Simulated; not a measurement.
# CW (charge −1): geometry relaxation

System: CW, charge −1, multiplicity 4.
Method: UKS PBE0-D4/def2-TZVPPD.

Figures and captions count atoms from 1; the log counts them from 0 in places.

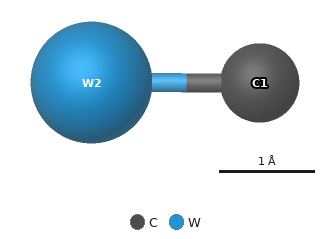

The structure as given in the input (ball-and-stick view, seen at a tilt; atoms are numbered from 1 in the order of the input). Sticks mark near contacts. Bond lengths as drawn: C–W 1.77 Å.

### Input file
```yaml
crystal:
  periodic: [false, false, false]
  atoms:
    - { symbol: C, position_ang: [0.0, 0.0, 0.06161426] }
    - { symbol: W, position_ang: [0.0, 0.0, 1.83310574] }
magnetization:
  spin_polarized: true
  initial_magnetization: 3
total_charge: -1
basis:
  gaussian: { orbitals: def2-TZVPPD.json }
hamiltonian:
  xc: pbe0
  dispersion: d4
relax:
  f_tol: 0.002
  max_steps: 150
```

Run on 2 threads of Arm Neoverse V1, 112 GiB of memory available, shared host.

Launched with:
```bash
dft run input.yaml --threads 2 --pin off --max-ram 5120MiB --backend cpu --events-out ev --progress --plain --runs-dir out
```

### What the program printed
```
The last accepted step is kept in [file] (removed where the run ends without a failure and the disk answers)
Engine: dft, aarch64-unknown-linux-gnu
Functional definition: PBE0
  parameter a = 0.25
  parameter kappa = 0.804
  parameter beta = 0.06672455060314922
  exchange = (1 - a)*pbe_x(kappa = kappa, mu = beta*pi^2/3) + a*exact_x
  correlation = pbe_c(beta = beta)
601 factors; their error is unknown
mean field evaluation 1: about -2849.9596 eV, gradient 3.6e1 eV
mean field evaluation 2: about -2772.7002 eV, gradient 1.1e2 eV
mean field evaluation 4: about -2856.4213 eV, gradient 2.5e0 eV
mean field evaluation 8: about -2856.5035 eV, gradient 3.2e-1 eV
mean field evaluation 16: about -2856.5359 eV, gradient 2.2e-3 eV
mean field evaluation 32: about -2856.0325 eV, gradient 4.2e0 eV
mean field -2856.53590133 eV, -104.9757581444 hartree, gradient 2.1e-5 eV, S^2 3.936590; 4 other end points of the search recorded, 0 dependent functions left out
the calculation of the forces begins
reference -2856.53592689 eV, -104.9757590835 hartree; 12, 9 occupied and 84, 87 virtual orbitals, 601 factors
relax step   1: F+E_penalty+E_count = -2856.57718507 eV  Δ(F+E_penalty+E_count) = +0.000e0 eV  max|allowed force component| = 1.041e0 eV/Å  Δτ_max = 0.0000 Å  (86 SCF iters, accepted)
these checks for a lower state are left out or cut short: starts, cluster_reference, orbital_swaps, neighbouring_geometries, increment
601 factors; their error is unknown
mean field -2856.55047649 eV, -104.9762937714 hartree, gradient 2.3e-5 eV, S^2 3.912967; 0 other end points of the search recorded, 0 dependent functions left out
the calculation of the forces begins
reference -2856.55050203 eV, -104.9762947101 hartree; 12, 9 occupied and 84, 87 virtual orbitals, 601 factors
relax step   2: F+E_penalty+E_count = -2856.59183788 eV  Δ(F+E_penalty+E_count) = -1.465e-2 eV  max|allowed force component| = 3.038e-1 eV/Å  Δτ_max = 0.0108 Å  (50 SCF iters, accepted)
these checks for a lower state are left out or cut short: starts, cluster_reference, orbital_swaps, neighbouring_geometries, increment
601 factors; their error is unknown
mean field -2856.55169173 eV, -104.9763384309 hartree, gradient 1.7e-5 eV, S^2 3.904768; 0 other end points of the search recorded, 0 dependent functions left out
the calculation of the forces begins
reference -2856.55171728 eV, -104.9763393698 hartree; 12, 9 occupied and 84, 87 virtual orbitals, 601 factors
relax step   3: F+E_penalty+E_count = -2856.59308472 eV  Δ(F+E_penalty+E_count) = -1.247e-3 eV  max|allowed force component| = 1.460e-2 eV/Å  Δτ_max = 0.0043 Å  (49 SCF iters, accepted)
these checks for a lower state are left out or cut short: starts, cluster_reference, orbital_swaps, neighbouring_geometries, increment
601 factors; their error is unknown
mean field evaluation 64: about -2856.5517 eV, gradient 1.9e-5 eV
mean field -2856.55169597 eV, -104.9763385865 hartree, gradient 1.9e-5 eV, S^2 3.905126; 0 other end points of the search recorded, 0 dependent functions left out
the calculation of the forces begins
reference -2856.55172151 eV, -104.9763395254 hartree; 12, 9 occupied and 84, 87 virtual orbitals, 601 factors
relax step   4: F+E_penalty+E_count = -2856.59308752 eV  Δ(F+E_penalty+E_count) = -2.798e-6 eV  max|allowed force component| = 1.119e-4 eV/Å  Δτ_max = 0.0002 Å  (52 SCF iters, accepted)
601 factors; their error is unknown
mean field evaluation 96: about -2855.1222 eV, gradient 7.9e0 eV
```

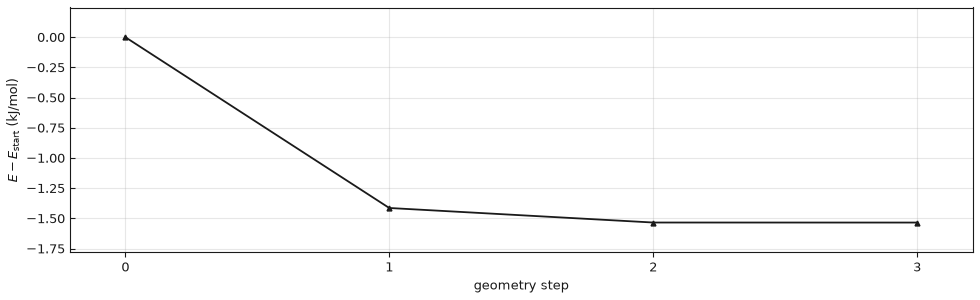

Progress of the relaxation, step by step (the first geometry is step 0 here and step 1 in the log). The largest moves after the best rigid fit, 0.015 Å, are those of C1 and W2. By element the largest moves are C 0.015 Å, W 0.015 Å. Distances before and after: C1–W2 1.771 → 1.742 Å. The energy falls by 1.53 kJ/mol in 3 geometry steps. The largest force component goes from 1 to 0.00011 eV/Å. (Atoms are counted from 1 in the order of the input.)

```
mean field -2856.55169597 eV, -104.9763385865 hartree, gradient 2.2e-5 eV, S^2 3.905126; 4 other end points of the search recorded, 0 dependent functions left out
the calculation of the forces begins
reference -2856.55172151 eV, -104.9763395254 hartree; 12, 9 occupied and 84, 87 virtual orbitals, 601 factors
Total energy: -2856.59311307 eV, -104.9778606368 hartree
Atom 0 at    -0.000000    -0.000000     0.076468 Å, force    -0.000000     0.000000     0.000112 eV/Å
Atom 1 at     0.000000     0.000000     1.818252 Å, force     0.000000    -0.000000    -0.000112 eV/Å
Dipole moment:     0.000000     0.000000     1.048388 e Å
```

### Trajectory as extended XYZ (Å, eV, eV/Å), 4 frames, from step=1 to step=4
```
2
Properties=species:S:1:pos:R:3:forces:R:3 step=1 energy=-2856.57719
C     0.0000    0.0000    0.0616    0.0000   0.0000   1.0410
W     0.0000    0.0000    1.8331    0.0000   0.0000  -1.0410
2
Properties=species:S:1:pos:R:3:forces:R:3 step=2 energy=-2856.59184
C     0.0000    0.0000    0.0724    0.0000   0.0000   0.3038
W     0.0000    0.0000    1.8223    0.0000   0.0000  -0.3038
2
Properties=species:S:1:pos:R:3:forces:R:3 step=3 energy=-2856.59308
C     0.0000    0.0000    0.0767    0.0000   0.0000  -0.0146
W     0.0000    0.0000    1.8181    0.0000   0.0000   0.0146
2
Properties=species:S:1:pos:R:3:forces:R:3 step=4 energy=-2856.59309
C     0.0000    0.0000    0.0765    0.0000   0.0000   0.0001
W     0.0000    0.0000    1.8183    0.0000   0.0000  -0.0001
```

### Results in brief

```json
{"quantity": "outcome", "value": "converged"}
{"quantity": "total energy", "value": "−2856.5931 eV"}
{"quantity": "mean-field energy", "value": "−2856.5517 eV"}
{"quantity": "⟨S²⟩", "value": "3.905"}
{"quantity": "SCF solution under orbital rotations", "value": "stable"}
{"quantity": "largest force (length of the vector) at the end", "value": "under 0.001 eV/Å"}
{"quantity": "wall time", "value": "14 s (CPU time 27 s)"}
{"quantity": "peak memory", "value": "0.17 GiB"}
```
